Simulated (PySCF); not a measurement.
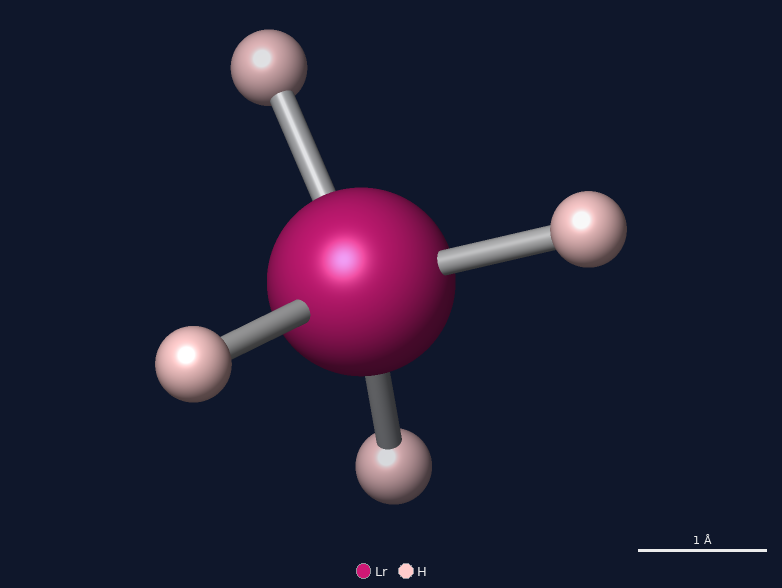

A ball-and-stick model of a molecule. Every bond is drawn as one stick, whatever its order.

Charge −1, singlet. The geometry was computed by an optimisation with PBE0/RSC97/def2-TZVP with core potentials.

Give the formula.

Answer. LrH₄⁻, 5 atoms: 1 lawrencium and 4 hydrogen.

How many bonds of each kind are drawn?

Answer. 4 Lr–H. Sticks follow a distance rule.

The search tried a few shapes and spins; others may lie lower.

Cost: the run behind this (5 atoms in its input) took 18 s of wall time on 4 threads (processor not recorded).
